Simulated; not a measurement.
# Where the states of amorphous Bi₃.₂O₆₆.₁Te₃₀.₆ lie

Amorphous Bi₃.₂O₆₆.₁Te₃₀.₆. The cell has 124 atoms. It was melted and quenched with a machine-learned potential, then relaxed with the functional used here. Calculated with the PBE functional (a plane-wave cutoff of 420 eV and the Γ point alone). The curves show what each element contributes.

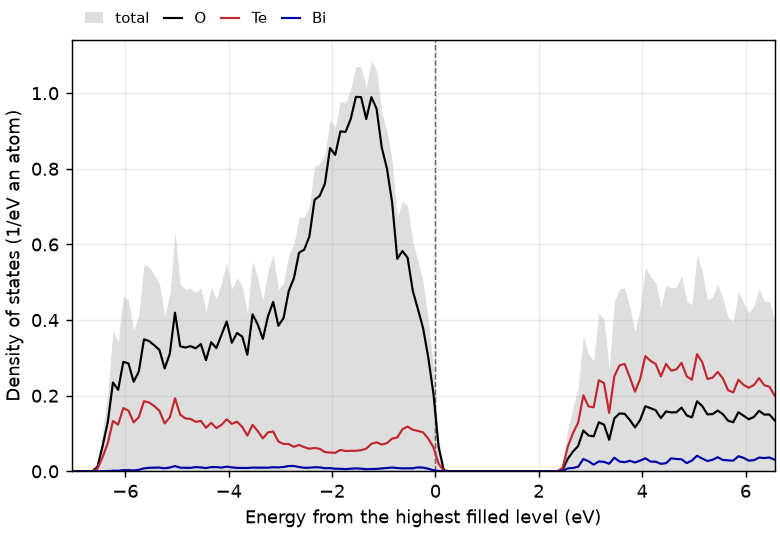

The gap between the highest filled and the lowest empty level is 2.6 eV. Only the Γ point was run; other k-points may narrow this a little. The uppermost 1.5 eV of filled states are mostly O p (about 85 %). In the first eV above the gap, Te p has the largest share (about 55 %). Gaps from PBE are as a rule too small. Spin–orbit coupling is left out. Another cell of the same composition would give somewhat different levels, above all at the edges of the gap, where single levels can stand apart from the rest.

The run (SCF and DOS, PBE, Bi2Te19O41, 124 atoms, k-mesh 1×1×1, cutoff 420 eV) took 61 s on 4 threads of Arm Neoverse V2, shared host.
